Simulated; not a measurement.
**BN: frequency calculation**

System: BN (boron nitride), multiplicity 3.
Method: SVWN5/def2-TZVP, UKS.

The geometry was optimised with SVWN5/def2-TZVP.

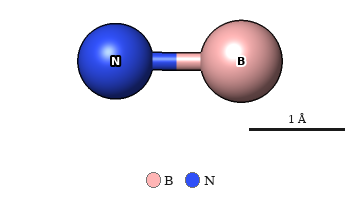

Figure 1. The structure as given in the input (ball-and-stick view, seen on its broad side). Bond lengths as drawn: B–N 1.32 Å.

## Input
```yaml
crystal:
  periodic: [false, false, false]
  atoms:
    - {symbol: B, position_ang: [-0.000000, 0.000000, -0.027670]}
    - {symbol: N, position_ang: [0.000000, -0.000000, 1.296100]}
basis:
  gaussian: {orbitals: def2-TZVP}
magnetization: {spin_polarized: true, initial_magnetization: 2}
hamiltonian: {xc: {name: SVWN5}}
phonons: {temperatures: {t_min: 298.15, t_max: 298.15, t_step: 1}}
```

Machine: 1 thread of Arm Neoverse V1, 24 GiB of memory available, shared host.

Launched with:
```bash
dft run run.yaml --threads 1 --pin off --max-ram 3480MiB --events-out events.jsonl --progress --plain --runs-dir runs
```

## The program's output
```
Functional definition: SVWN5
  name "SVWN5"
  exchange = slater_x
  correlation = vwn5_c
324 factors; their error is unknown
mean field evaluation 1: about -2136.0538 eV, gradient 3.5e1 eV
mean field evaluation 2: about -2081.1431 eV, gradient 9.1e1 eV
mean field evaluation 4: about -2141.5781 eV, gradient 3.7e0 eV
mean field evaluation 8: about -2141.6473 eV, gradient 1.3e-2 eV
mean field evaluation 16: about -2141.6473 eV, gradient 9.8e-5 eV
mean field evaluation 32: about -2141.6473 eV, gradient 2.7e-3 eV
mean field evaluation 64: about -2141.0162 eV, gradient 2.7e0 eV
mean field -2141.64727723 eV, -78.7040857776 hartree, gradient 2.7e-5 eV, S^2 2.002643; 8 other end points of the search recorded, 0 dependent functions left out
the calculation of the forces begins
reference -2141.64730400 eV, -78.7040867613 hartree; 7, 5 occupied and 55, 57 virtual orbitals, 324 factors
these checks for a lower state are left out or cut short: stability, starts, cluster_reference, orbital_swaps, neighbouring_geometries, increment
324 factors; their error is unknown
mean field -2141.64727723 eV, -78.7040857776 hartree, gradient 1.1e-6 eV, S^2 2.002643; 0 other end points of the search recorded, 0 dependent functions left out
the calculation of the forces begins
reference -2141.64730400 eV, -78.7040867613 hartree; 7, 5 occupied and 55, 57 virtual orbitals, 324 factors
these checks for a lower state are left out or cut short: stability, starts, cluster_reference, orbital_swaps, neighbouring_geometries, increment
324 factors; their error is unknown
mean field -2141.64727723 eV, -78.7040857776 hartree, gradient 1.1e-6 eV, S^2 2.002643; 0 other end points of the search recorded, 0 dependent functions left out
the calculation of the forces begins
reference -2141.64730400 eV, -78.7040867613 hartree; 7, 5 occupied and 55, 57 virtual orbitals, 324 factors
these checks for a lower state are left out or cut short: stability, starts, cluster_reference, orbital_swaps, neighbouring_geometries, increment
324 factors; their error is unknown
mean field -2141.64727723 eV, -78.7040857776 hartree, gradient 3.3e-7 eV, S^2 2.002643; 0 other end points of the search recorded, 0 dependent functions left out
the calculation of the forces begins
reference -2141.64730400 eV, -78.7040867613 hartree; 7, 5 occupied and 55, 57 virtual orbitals, 324 factors
these checks for a lower state are left out or cut short: stability, starts, cluster_reference, orbital_swaps, neighbouring_geometries, increment
324 factors; their error is unknown
mean field evaluation 96: about -2141.6473 eV, gradient 2.9e-4 eV
mean field -2141.64727723 eV, -78.7040857776 hartree, gradient 3.3e-7 eV, S^2 2.002643; 0 other end points of the search recorded, 0 dependent functions left out
the calculation of the forces begins
reference -2141.64730400 eV, -78.7040867613 hartree; 7, 5 occupied and 55, 57 virtual orbitals, 324 factors
these checks for a lower state are left out or cut short: stability, starts, cluster_reference, orbital_swaps, neighbouring_geometries, increment
324 factors; their error is unknown
mean field -2141.64710722 eV, -78.7040795298 hartree, gradient 1.8e-6 eV, S^2 2.002648; 0 other end points of the search recorded, 0 dependent functions left out
the calculation of the forces begins
reference -2141.64713399 eV, -78.7040805136 hartree; 7, 5 occupied and 55, 57 virtual orbitals, 324 factors
these checks for a lower state are left out or cut short: stability, starts, cluster_reference, orbital_swaps, neighbouring_geometries, increment
324 factors; their error is unknown
mean field -2141.64710879 eV, -78.7040795876 hartree, gradient 1.8e-6 eV, S^2 2.002639; 0 other end points of the search recorded, 0 dependent functions left out
the calculation of the forces begins
reference -2141.64713556 eV, -78.7040805712 hartree; 7, 5 occupied and 55, 57 virtual orbitals, 324 factors
these checks for a lower state are left out or cut short: stability, starts, cluster_reference, orbital_swaps, neighbouring_geometries, increment
324 factors; their error is unknown
mean field -2141.64727723 eV, -78.7040857776 hartree, gradient 1.1e-6 eV, S^2 2.002643; 0 other end points of the search recorded, 0 dependent functions left out
the calculation of the forces begins
reference -2141.64730400 eV, -78.7040867613 hartree; 7, 5 occupied and 55, 57 virtual orbitals, 324 factors
these checks for a lower state are left out or cut short: stability, starts, cluster_reference, orbital_swaps, neighbouring_geometries, increment
324 factors; their error is unknown
mean field evaluation 128: about -2141.6473 eV, gradient 2.4e-6 eV
mean field -2141.64727723 eV, -78.7040857776 hartree, gradient 1.1e-6 eV, S^2 2.002643; 0 other end points of the search recorded, 0 dependent functions left out
the calculation of the forces begins
reference -2141.64730400 eV, -78.7040867613 hartree; 7, 5 occupied and 55, 57 virtual orbitals, 324 factors
these checks for a lower state are left out or cut short: stability, starts, cluster_reference, orbital_swaps, neighbouring_geometries, increment
324 factors; their error is unknown
mean field -2141.64727723 eV, -78.7040857776 hartree, gradient 3.3e-7 eV, S^2 2.002643; 0 other end points of the search recorded, 0 dependent functions left out
the calculation of the forces begins
reference -2141.64730400 eV, -78.7040867613 hartree; 7, 5 occupied and 55, 57 virtual orbitals, 324 factors
these checks for a lower state are left out or cut short: stability, starts, cluster_reference, orbital_swaps, neighbouring_geometries, increment
324 factors; their error is unknown
mean field -2141.64727723 eV, -78.7040857776 hartree, gradient 3.3e-7 eV, S^2 2.002643; 0 other end points of the search recorded, 0 dependent functions left out
the calculation of the forces begins
reference -2141.64730400 eV, -78.7040867613 hartree; 7, 5 occupied and 55, 57 virtual orbitals, 324 factors
these checks for a lower state are left out or cut short: stability, starts, cluster_reference, orbital_swaps, neighbouring_geometries, increment
324 factors; their error is unknown
mean field -2141.64710879 eV, -78.7040795876 hartree, gradient 1.8e-6 eV, S^2 2.002639; 0 other end points of the search recorded, 0 dependent functions left out
the calculation of the forces begins
reference -2141.64713556 eV, -78.7040805712 hartree; 7, 5 occupied and 55, 57 virtual orbitals, 324 factors
these checks for a lower state are left out or cut short: stability, starts, cluster_reference, orbital_swaps, neighbouring_geometries, increment
324 factors; their error is unknown
mean field -2141.64710722 eV, -78.7040795298 hartree, gradient 1.8e-6 eV, S^2 2.002648; 0 other end points of the search recorded, 0 dependent functions left out
the calculation of the forces begins
reference -2141.64713399 eV, -78.7040805136 hartree; 7, 5 occupied and 55, 57 virtual orbitals, 324 factors
Total energy: -2141.64730400 eV, -78.7040867613 hartree
Atom 0 at     0.000000     0.000000    -0.027670 Å, force     0.000000    -0.000000     0.000030 eV/Å
Atom 1 at     0.000000     0.000000     1.296100 Å, force    -0.000000     0.000000    -0.000030 eV/Å
Dipole moment:     0.000000     0.000000    -0.377995 e Å
Vibrations: 1553.58 cm⁻¹, zero-point energy 0.096310 eV
```

## Summary

```json
{"quantity": "outcome", "value": "converged"}
{"quantity": "total energy", "value": "−78.704087 hartree"}
{"quantity": "basis functions", "value": "62"}
{"quantity": "largest force", "value": "0.000 eV/Å"}
{"quantity": "⟨S²⟩", "value": "2.003"}
{"quantity": "zero-point energy", "value": "0.003539 hartree"}
{"quantity": "dipole moment", "value": "1.82 D"}
{"quantity": "wavenumbers, lowest and highest", "value": "1554 cm⁻¹"}
{"quantity": "wall time", "value": "5.1 s"}
{"quantity": "peak memory", "value": "0.091 GiB"}
```
